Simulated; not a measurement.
**Nudged elastic band of AlH9C36Cl3 (part 1 of 2)**

- system: AlH9C36Cl3 (slab, 49 atoms in the cell)
- method: DFT PBE-D3(BJ), scalar-relativistic, plane waves, PAW, PAW set soft_1, spin-polarised

The run did not end well. The input holds or restrains some coordinates. It belongs to a series of runs on one base structure; here: band between the two ends. Figures and captions count atoms from 1; the log counts them from 0 in places.

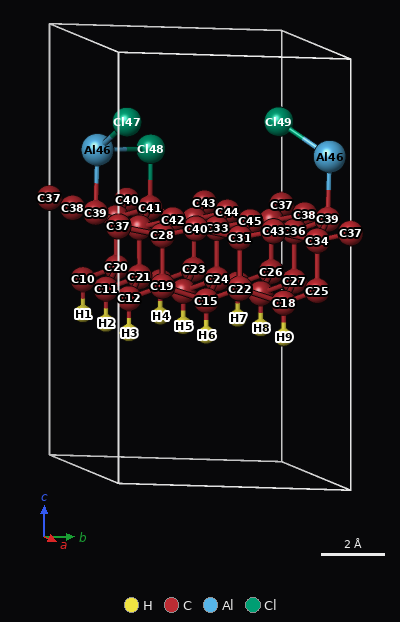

**Figure 1.** The starting structure (ball-and-stick view of the cell of the calculation, with the vacuum cut short, seen slightly off an axis; atoms are numbered from 1 in the order of the input). An atom can appear more than once, as a periodic image.

## Input file
```yaml
crystal:
  lattice:
    - [7.573114, 0.0, 0.0]
    - [3.786557, 6.558509, 0.0]
    - [0.0, 0.0, 14.676426]
  atoms:
    - { symbol: H, position: [0.1111111, 0.1111111, 0.0681365] }
    - { symbol: H, position: [0.4444444, 0.1111111, 0.0681365] }
    - { symbol: H, position: [0.7777778, 0.1111111, 0.0681365] }
    - { symbol: H, position: [0.1111111, 0.4444444, 0.0681365] }
    - { symbol: H, position: [0.4444444, 0.4444444, 0.0681365] }
    - { symbol: H, position: [0.7777778, 0.4444444, 0.0681365] }
    - { symbol: H, position: [0.1111111, 0.7777778, 0.0681365] }
    - { symbol: H, position: [0.4444444, 0.7777778, 0.0681365] }
    - { symbol: H, position: [0.7777778, 0.7777778, 0.0681365] }
    - { symbol: C, position: [0.1111111, 0.1111111, 0.1430866] }
    - { symbol: C, position: [0.4444444, 0.1111111, 0.1430866] }
    - { symbol: C, position: [0.7777778, 0.1111111, 0.1430866] }
    - { symbol: C, position: [0.1111111, 0.4444444, 0.1430866] }
    - { symbol: C, position: [0.4444444, 0.4444444, 0.1430866] }
    - { symbol: C, position: [0.7777778, 0.4444444, 0.1430866] }
    - { symbol: C, position: [0.1111111, 0.7777778, 0.1430866] }
    - { symbol: C, position: [0.4444444, 0.7777778, 0.1430866] }
    - { symbol: C, position: [0.7777778, 0.7777778, 0.1430866] }
    - { symbol: C, position: [-0.1111111, 0.2222222, 0.1781963] }
    - { symbol: C, position: [0.2222222, 0.2222222, 0.1781963] }
    - { symbol: C, position: [0.5555556, 0.2222222, 0.1781963] }
    - { symbol: C, position: [-0.1111111, 0.5555556, 0.1781963] }
    - { symbol: C, position: [0.2222222, 0.5555556, 0.1781963] }
    - { symbol: C, position: [0.5555556, 0.5555556, 0.1781963] }
    - { symbol: C, position: [-0.1111111, 0.8888889, 0.1781963] }
    - { symbol: C, position: [0.2222222, 0.8888889, 0.1781963] }
    - { symbol: C, position: [0.5555556, 0.8888889, 0.1781963] }
    - { symbol: C, position: [-0.11128506, 0.22204951, 0.28905976] }
    - { symbol: C, position: [0.22122878, 0.2216739, 0.28665492] }
    - { symbol: C, position: [0.55723184, 0.22118939, 0.28547663] }
    - { symbol: C, position: [-0.11148707, 0.55567913, 0.28907183] }
    - { symbol: C, position: [0.22106743, 0.55788231, 0.2866815] }
    - { symbol: C, position: [0.55550876, 0.55551897, 0.28905194] }
    - { symbol: C, position: [-0.11102821, 0.88919594, 0.28730436] }
    - { symbol: C, position: [0.22230331, 0.88946146, 0.28925294] }
    - { symbol: C, position: [0.55570829, 0.88864244, 0.2869443] }
    - { symbol: C, position: [0.00031376, -0.0005036, 0.31238329], spin: -0.31 }
    - { symbol: C, position: [0.33415402, 0.00012755, 0.31152058], spin: 0.29 }
    - { symbol: C, position: [0.66675745, 4.864e-05, 0.32167249] }
    - { symbol: C, position: [-0.00028375, 0.33305376, 0.3125931], spin: -0.31 }
    - { symbol: C, position: [0.33344097, 0.33400696, 0.31637114] }
    - { symbol: C, position: [0.66618001, 0.33305055, 0.31154238], spin: 0.29 }
    - { symbol: C, position: [-0.00054124, 0.66758641, 0.31173351], spin: 0.29 }
    - { symbol: C, position: [0.33296711, 0.66746558, 0.31256066], spin: -0.31 }
    - { symbol: C, position: [0.6659436, 0.66718207, 0.31221013], spin: -0.31 }
    - { symbol: Al, position: [0.64822018, 0.01401413, 0.45777932] }
    - { symbol: Cl, position: [0.84710312, 0.08213694, 0.53176291] }
    - { symbol: Cl, position: [0.33397988, 0.33689546, 0.44478728] }
    - { symbol: Cl, position: [0.56266806, -0.17919665, 0.5257727] }
magnetization:
  spin_polarized: true
basis:
  ecutwfc: 420.0
kpoints:
  mp_grid: { grid: [2, 2, 1] }
hamiltonian:
  xc: pbe
  dispersion: d3bj
  pseudopotentials: { kind: paw, paw: { folder: soft_1 } }
scf:
  occupations: { method: gaussian, width: 0.02 }
  lower_state_search: "off"
neb:
  images: 5
  f_tol: 0.05
  initial_path: idpp
  max_iterations: 34
  constraints:
    - { sites: [0, 1, 2, 3, 4, 5, 6, 7, 8, 9, 10, 11, 12, 13, 14, 15, 16, 17, 18, 19, 20, 21, 22, 23, 24, 25, 26] }
  final_atoms:
    - { symbol: H, position: [0.1111111, 0.11111111, 0.06813648] }
    - { symbol: H, position: [0.44444442, 0.11111111, 0.06813648] }
    - { symbol: H, position: [0.77777774, 0.11111111, 0.06813648] }
    - { symbol: H, position: [0.1111111, 0.44444443, 0.06813648] }
    - { symbol: H, position: [0.44444442, 0.44444443, 0.06813648] }
    - { symbol: H, position: [0.77777774, 0.44444443, 0.06813648] }
    - { symbol: H, position: [0.1111111, 0.77777775, 0.06813648] }
    - { symbol: H, position: [0.44444442, 0.77777775, 0.06813648] }
    - { symbol: H, position: [0.77777773, 0.77777775, 0.06813648] }
    - { symbol: C, position: [0.1111111, 0.11111111, 0.14308661] }
    - { symbol: C, position: [0.44444442, 0.11111111, 0.14308661] }
    - { symbol: C, position: [0.77777774, 0.11111111, 0.14308661] }
    - { symbol: C, position: [0.1111111, 0.44444443, 0.14308661] }
    - { symbol: C, position: [0.44444442, 0.44444443, 0.14308661] }
    - { symbol: C, position: [0.77777774, 0.44444443, 0.14308661] }
    - { symbol: C, position: [0.1111111, 0.77777775, 0.14308661] }
    - { symbol: C, position: [0.44444442, 0.77777775, 0.14308661] }
    - { symbol: C, position: [0.77777773, 0.77777775, 0.14308661] }
    - { symbol: C, position: [-0.11111111, 0.22222221, 0.17819632] }
    - { symbol: C, position: [0.22222221, 0.22222221, 0.17819632] }
    - { symbol: C, position: [0.55555553, 0.22222221, 0.17819632] }
    - { symbol: C, position: [-0.11111111, 0.55555554, 0.17819632] }
    - { symbol: C, position: [0.22222221, 0.55555554, 0.17819632] }
    - { symbol: C, position: [0.55555552, 0.55555554, 0.17819632] }
    - { symbol: C, position: [-0.11111111, 0.88888886, 0.17819632] }
    - { symbol: C, position: [0.2222222, 0.88888886, 0.17819632] }
    - { symbol: C, position: [0.55555552, 0.88888886, 0.17819632] }
    - { symbol: C, position: [-0.11182082, 0.22106577, 0.28667782] }
    - { symbol: C, position: [0.22344366, 0.22102103, 0.2854176] }
    - { symbol: C, position: [0.55516283, 0.22254994, 0.28601438] }
    - { symbol: C, position: [-0.11195529, 0.55671407, 0.28695461] }
    - { symbol: C, position: [0.22195643, 0.55493989, 0.29075591] }
    - { symbol: C, position: [0.5552567, 0.55519039, 0.28945325] }
    - { symbol: C, position: [-0.11179332, 0.88891082, 0.2884869] }
    - { symbol: C, position: [0.22184161, 0.88826082, 0.29101317] }
    - { symbol: C, position: [0.55529522, 0.888314, 0.28532951] }
    - { symbol: C, position: [-0.00087474, -0.00079597, 0.31258441] }
    - { symbol: C, position: [0.33415998, -0.00070553, 0.31143886] }
    - { symbol: C, position: [0.66432964, 0.00086669, 0.32165182] }
    - { symbol: C, position: [0.00064978, 0.33255037, 0.31928303] }
    - { symbol: C, position: [0.33413129, 0.33135474, 0.31169508] }
    - { symbol: C, position: [0.66639444, 0.33222492, 0.31136763] }
    - { symbol: C, position: [-0.00062585, 0.66739436, 0.31240538] }
    - { symbol: C, position: [0.33277413, 0.66593169, 0.31360896] }
    - { symbol: C, position: [0.66584305, 0.66719028, 0.31152761] }
    - { symbol: Al, position: [0.57732513, 0.04968316, 0.4523682] }
    - { symbol: Cl, position: [0.00790342, 0.32839372, 0.44240211] }
    - { symbol: Cl, position: [0.54543296, 0.30498473, 0.52476407] }
    - { symbol: Cl, position: [0.55497949, -0.17090515, 0.53136702] }
  order_check: true
```

Launch command:
```bash
dft run input.yaml --threads 4 --pin off --max-ram 10240MiB --backend cpu --events-out ev --progress --plain --runs-dir out
```

## Output
```
Warning: neb: disabling space-group detection — the band's intermediate images generally break the endpoint symmetry, so no spatial operation reduces the k-mesh or symmetrises the density, except that a semilocal band can use its path's symmetry ahead of convergence; time reversal is kept, so that k and −k are solved as one point where they differ and the mesh holds both, and exact exchange and, on two spinor components, a DFT+U term hold to it where the run has them: on two components no moment then forms, and a state that bears one, which a typed moment (crystal.atoms[].spin; refused beside efield: under a hybrid functional) reaches, can lie lower, under hf by electronvolts; crystal.symmetry.detect: false (a key that needs symmetry detection or time reversal refuses this as the deck is read) with time_reversal: false beside it drops time reversal too
Warning: between the path's two end points as given, atom 46 moves 5.808 Å, but a periodic copy of its final position lies 2.992 Å from its initial position (atoms with a nearer copy: 1). The path is placed between the positions as given. If the final geometry was wrapped back into the cell, it goes the long way round and its barrier is wrong: give each position of final_atoms that was wrapped, be it another atom's, in the copy that is meant, in a crystal or on a slab the one nearest to the atom's initial position, of atoms alone in their cell the one beside the others as in crystal.atoms, all in one place with crystal.atoms. If the atom really moves that far, or all atoms stand shifted by as much, ignore this warning
Engine: dft, aarch64-unknown-linux-gnu
Pseudopotentials: kind: paw
Pseudopotential: H, paw, valence charge 1, recommended cutoff 420 eV (normal), [file]
Pseudopotential: C, paw, valence charge 4, recommended cutoff 420 eV (normal), [file]
Pseudopotential: Al, paw, valence charge 3, recommended cutoff 420 eV (normal), [file]
Pseudopotential: Cl, paw, valence charge 7, recommended cutoff 420 eV (normal), [file]
Functional definition: PBE
  parameter kappa = 0.804
  parameter beta = 0.06672455060314922
  exchange = pbe_x(kappa = kappa, mu = beta*pi^2/3)
  correlation = pbe_c(beta = beta)
parallel-image band execution: 4 concurrent image workers
NEB image 0
Crystal: 49 atoms, lattice volume = 728.954 Å³
Basis set: ecut = 420 eV, 14281 PW (Γ), exchange–correlation on 108×108×200 points (8 copies of the dense FFT grid, shifted against one another)
Bands: 139, of which v1, the nominal top of the filled ones, is band 89 counted from 1 (88 counted from 0)
Symmetry: 1 space group operations
k-points: 4
Non-local potential: H, projectors of the file, l = 0: 2, l = 1: 1
Non-local potential: C, projectors of the file, l = 0: 2, l = 1: 2, l = 2: 1
Non-local potential: Al, projectors of the file, l = 0: 2, l = 1: 2, l = 2: 1
Non-local potential: Cl, projectors of the file, l = 0: 2, l = 1: 2, l = 2: 1
PAW form: soft (Blöchl's): semilocal exchange-correlation on the pseudo side does not see the compensation charge
PAW one-centre angular grid: H, 110 points (default); XC on 64 Gauss nodes
PAW one-centre angular grid: C, 110 points (default); XC on 64 Gauss nodes
PAW one-centre angular grid: Al, 110 points (default); XC on 64 Gauss nodes
PAW one-centre angular grid: Cl, 110 points (default); XC on 64 Gauss nodes
Initial density: superposition of atomic densities (neutral atoms: chi_scale 0, normalization atom)
Starting moments: Σ|m| = 2.11 μB on 7 of 49 sites
Initial wavefunctions: pseudopotential atomic-orbital guess
Functional: x = pbe(κ = 0.804, μ = 0.2195149727645171), c = pbe(β = 0.06672455060314922)
SCF iter   1: F=—  HF=-12964.127046 eV  |F-HF|=—  |Δ(HF+E_count)|=         —  Δρ=4.22e-2 (↑4.22e-2 ↓4.17e-2)  dr2=5.16e1  dr2_m=2.15e-1  M=-0.398 μB ∫|m|=2.439 μB  β_m=1.00  ethr=3.10e-3  ⟨swp⟩=7.0  Hψ=5531  notcnv=0  defer=233
preconditioner: auto → Resta (q_TF=auto, 2.155 Å⁻¹)  ε∞=2.3  [insulator: Δε(μ)=0.023 eV  Ē_g=15.899 eV  σ=0.020 eV  W_gap=0.59  n_scr=136 (ndim 8)  ℏωp=18.3 eV  f_vac=0.433  D(μ)=10.37/eV (n_scr^D=48)  ε∞_Penn≈2.3  vacuum switching on, ρ_ref=1.8e-2 e/Å³]
spin=Collinear: Resta preconditioning applied to the charge; magnetization (m = ρ↑ − ρ↓) channel mixes plain (no charge-response kernel on spin).
SCF iter   2: F=—  HF=-12953.780326 eV  |F-HF|=—  |Δ(HF+E_count)|=    1.03e1  Δρ=2.95e-2 (↑2.86e-2 ↓2.95e-2)  dr2=2.01e1  dr2_m=4.43e-1  M=-1.000 μB ∫|m|=4.498 μB  β_m=1.00  ethr=3.10e-3  ⟨swp⟩=3.0  Hψ=1910  notcnv=0  defer=368
SCF iter   3: F=—  HF=-12948.101858 eV  |F-HF|=—  |Δ(HF+E_count)|=    5.68e0  Δρ=9.63e-3 (↑9.63e-3 ↓9.47e-3)  dr2=1.55e0  dr2_m=7.78e-2  M=-1.000 μB ∫|m|=5.492 μB  β_m=1.00  ethr=3.10e-3  ⟨swp⟩=3.1  Hψ=2061  notcnv=0  defer=368
SCF iter   4: F=—  HF=-12948.000289 eV  |F-HF|=—  |Δ(HF+E_count)|=   1.02e-1  Δρ=4.07e-3 (↑4.00e-3 ↓4.07e-3)  dr2=2.65e-1  dr2_m=6.09e-3  M=-1.000 μB ∫|m|=5.750 μB  β_m=1.00  ethr=8.76e-4  ⟨swp⟩=3.0  Hψ=1893  notcnv=0  defer=368
SCF iter   5: F=—  HF=-12948.039964 eV  |F-HF|=—  |Δ(HF+E_count)|=   3.97e-2  Δρ=1.41e-3 (↑1.39e-3 ↓1.41e-3)  dr2=3.02e-2  dr2_m=4.89e-4  M=-1.000 μB ∫|m|=5.806 μB  β_m=0.30  ethr=1.49e-4  ⟨swp⟩=3.5  Hψ=1451  notcnv=0  defer=368
Mixer restart at iter 5: flushing history
spin-set hold released at iteration 5 (site moments contracting): the magnetisation degrees of freedom join the quasi-Newton model from the next iteration; the mixer history was flushed
SCF iter   6: F=—  HF=-12948.061443 eV  |F-HF|=—  |Δ(HF+E_count)|=   2.15e-2  Δρ=9.80e-4 (↑9.62e-4 ↓9.80e-4)  dr2=1.27e-2  dr2_m=3.49e-4  M=-1.000 μB ∫|m|=5.816 μB  β_m=0.61  ethr=1.70e-5  ⟨swp⟩=2.9  Hψ=1423  notcnv=0  defer=368
SCF iter   7: F=—  HF=-12948.087102 eV  |F-HF|=—  |Δ(HF+E_count)|=   2.57e-2  Δρ=2.16e-4 (↑2.16e-4 ↓2.02e-4)  dr2=2.09e-3  dr2_m=2.10e-5  M=-1.000 μB ∫|m|=5.827 μB  β_m=0.57  ethr=7.18e-6  ⟨swp⟩=2.0  Hψ=1488  notcnv=0  defer=368
SCF iter   8: F=—  HF=-12948.087360 eV  |F-HF|=—  |Δ(HF+E_count)|=   2.58e-4  Δρ=7.51e-5 (↑7.18e-5 ↓7.51e-5)  dr2=1.36e-4  dr2_m=9.37e-6  M=-1.000 μB ∫|m|=5.835 μB  β_m=0.68  ethr=1.18e-6  ⟨swp⟩=2.6  Hψ=1265  notcnv=0  defer=366
SCF iter   9: F=—  HF=-12948.087446 eV  |F-HF|=—  |Δ(HF+E_count)|=   8.58e-5  Δρ=2.96e-5 (↑2.96e-5 ↓2.53e-5)  dr2=2.45e-5  dr2_m=8.69e-7  M=-1.000 μB ∫|m|=5.836 μB  β_m=0.62  ethr=7.70e-8  ⟨swp⟩=2.8  Hψ=1804  notcnv=0  defer=364
SCF iter  10: F=—  HF=-12948.086754 eV  |F-HF|=—  |Δ(HF+E_count)|=   6.91e-4  Δρ=8.77e-6 (↑8.24e-6 ↓8.77e-6)  dr2=1.03e-6  dr2_m=2.19e-7  M=-1.000 μB ∫|m|=5.837 μB  β_m=0.77  ethr=1.38e-8  ⟨swp⟩=2.4  Hψ=1608  notcnv=0  defer=364
SCF iter  11: F=—  HF=-12948.086756 eV  |F-HF|=—  |Δ(HF+E_count)|=   1.89e-6  Δρ=3.06e-6 (↑2.75e-6 ↓3.06e-6)  dr2=2.47e-7  dr2_m=2.11e-8  M=-1.000 μB ∫|m|=5.837 μB  β_m=0.71  ethr=5.81e-10  ⟨swp⟩=2.9  Hψ=1693  notcnv=0  defer=364
SCF iter  12: F=-12948.086756 eV  HF=-12948.086756 eV  |F-HF|=1.88e-9  |Δ(HF+E_count)|=   2.00e-8  Δρ=9.63e-7 (↑9.63e-7 ↓9.60e-7)  dr2=1.14e-8  dr2_m=3.85e-9  M=-1.000 μB ∫|m|=5.838 μB  ethr=5.65e-11  ⟨swp⟩=4.8  Hψ=3212  notcnv=0
SCF 1 converged in 12 iterations: F = -12948.086756 eV  dr2 = 1.14e-8
  greatest PAW one-centre occupation: 0.906 electrons in one spin orbital (limit 2), on the Cl atom at site 47 (counted from 0), in its partial waves of l = 0
NSCF: frozen V_eff on 4 k-points
NEB image 6
SCF iter   1: F=—  HF=-12963.767582 eV  |F-HF|=—  |Δ(HF+E_count)|=         —  Δρ=4.20e-2 (↑4.19e-2 ↓4.20e-2)  dr2=5.22e1  dr2_m=1.69e-1  M=-0.399 μB ∫|m|=1.989 μB  β_m=0.30  ethr=3.10e-3  ⟨swp⟩=7.2  Hψ=5599  notcnv=0  defer=228
preconditioner: auto → LDOS  [metal: Δε(μ)=0.013 eV  Ē_g=15.871 eV  σ=0.020 eV  W_gap=0.34  n_scr=136 (ndim 8)  ℏωp=18.3 eV  f_vac=0.427  D(μ)=17.38/eV (n_scr^D=110)]
spin=Collinear: LDOS preconditioning applied to the charge; magnetization (m = ρ↑ − ρ↓) channel mixes plain (no charge-response kernel on spin).
SCF iter   2: F=—  HF=-12952.941714 eV  |F-HF|=—  |Δ(HF+E_count)|=    1.08e1  Δρ=2.79e-2 (↑2.78e-2 ↓2.79e-2)  dr2=2.13e1  dr2_m=2.16e-1  M=-0.548 μB ∫|m|=2.603 μB  β_m=0.30  ethr=3.10e-3  ⟨swp⟩=2.8  Hψ=1900  notcnv=0  defer=348
SCF iter   3: F=—  HF=-12947.017273 eV  |F-HF|=—  |Δ(HF+E_count)|=    5.92e0  Δρ=1.06e-2 (↑1.04e-2 ↓1.06e-2)  dr2=2.31e0  dr2_m=2.82e-1  M=-0.505 μB ∫|m|=3.335 μB  β_m=0.30  ethr=3.10e-3  ⟨swp⟩=4.2  Hψ=2248  notcnv=0  defer=362
SCF iter   4: F=—  HF=-12946.945489 eV  |F-HF|=—  |Δ(HF+E_count)|=   7.18e-2  Δρ=7.34e-3 (↑6.92e-3 ↓7.34e-3)  dr2=5.77e-1  dr2_m=2.72e-1  M=-0.763 μB ∫|m|=3.881 μB  β_m=0.30  ethr=1.31e-3  ⟨swp⟩=3.4  Hψ=1903  notcnv=0  defer=365
[...]
Mixer restart at iter 10: flushing history
spin-set hold released at iteration 10 (site moments contracting): the magnetisation degrees of freedom join the quasi-Newton model from the next iteration; the mixer history was flushed
  greatest PAW one-centre occupation: 0.906 electrons in one spin orbital (limit 2), on the Cl atom at site 46 (counted from 0), in its partial waves of l = 0
NSCF: frozen V_eff on 4 k-points
NEB end point (image 0): max|allowed force component| = 1.402e-2 eV/Å (the criterion of neb.relax_end_points is 1.000e-2)
WARN: NEB end point (image 6): max|allowed force component| = 3.034e-1 eV/Å (the criterion of neb.relax_end_points is 1.000e-2). That is over neb.f_tol: it is no minimum, so the barrier can be far off. Relax it first
NEB image 1
Initial density: handed on by an earlier stage of this run
Starting moments: Σ|m| = 2.11 μB on 7 of 49 sites; this step starts from the density that it was given
Initial wavefunctions: those handed on with the density
preconditioner: auto → Resta (q_TF=auto, 2.155 Å⁻¹)  ε∞=2.5  [insulator: Δε(μ)=0.744 eV  Ē_g=14.879 eV  σ=0.020 eV  W_gap=1.00  n_scr=136 (ndim 8)  ℏωp=18.3 eV  f_vac=0.459  D(μ)=0.00/eV (n_scr^D=0)  ε∞_Penn≈2.5  vacuum switching on, ρ_ref=1.6e-2 e/Å³]
spin=Collinear: Resta preconditioning applied to the charge; magnetization (m = ρ↑ − ρ↓) channel mixes plain (no charge-response kernel on spin).
  greatest PAW one-centre occupation: 0.911 electrons in one spin orbital (limit 2), on the Cl atom at site 47 (counted from 0), in its partial waves of l = 0
NEB image 5
preconditioner: auto → Resta (q_TF=auto, 2.155 Å⁻¹)  ε∞=2.5  [insulator: Δε(μ)=0.020 eV  Ē_g=14.760 eV  σ=0.020 eV  W_gap=0.52  n_scr=136 (ndim 8)  ℏωp=18.3 eV  f_vac=0.446  D(μ)=27.91/eV (n_scr^D=222)  ε∞_Penn≈2.5  vacuum switching on, ρ_ref=1.6e-2 e/Å³]
spin=Collinear: Resta preconditioning applied to the charge; magnetization (m = ρ↑ − ρ↓) channel mixes plain (no charge-response kernel on spin).
  greatest PAW one-centre occupation: 0.910 electrons in one spin orbital (limit 2), on the Cl atom at site 46 (counted from 0), in its partial waves of l = 0
```

The PBE-D3(BJ) path search behind this (49 atoms in its input) lasted 3.6 min of wall time on 4 threads of Arm Neoverse V2, with a peak memory of 3.8 GiB. The host was shared, and the program was a development build.
